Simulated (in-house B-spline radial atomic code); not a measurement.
System: Ta³⁷⁺ in [Ar] 3d10 4s2 4p6. All runs are linear response, non-relativistic, without spin-orbit coupling, computed with an in-house B-spline radial code. Wanted, and plotted below: the lowest ¹P (full response) and ³P (Tamm-Dancoff) excitations, 4p→4d, by BHandHLYP, BLYP, BP86, PBE and TDHF.

The ¹P energy runs from 180.7 eV (BHandHLYP) to 180.9 eV (BP86), the ³P energy from 139.5 eV (TDHF) to 140.5 eV (BP86). The gap between the two (full singlet less Tamm-Dancoff triplet) is smallest for BP86 (40.4 eV) and largest for TDHF (41.3 eV). Relativity, absent here, matters at this nuclear charge. Spin-orbit splitting, absent here, is large and would split and mix these terms.

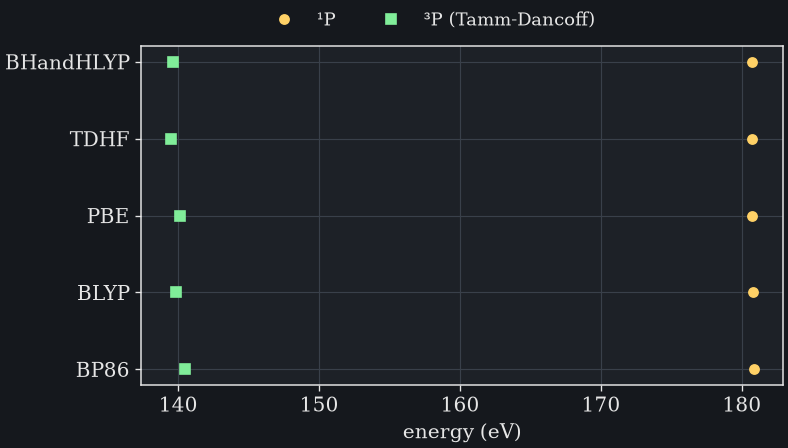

Time and hardware: 5 timed runs behind this needed 0.8 to 1.1 s of wall time each (median 0.8 s), on one thread of Intel Xeon Platinum 8559C (Emerald Rapids). The hosts were shared with other jobs.
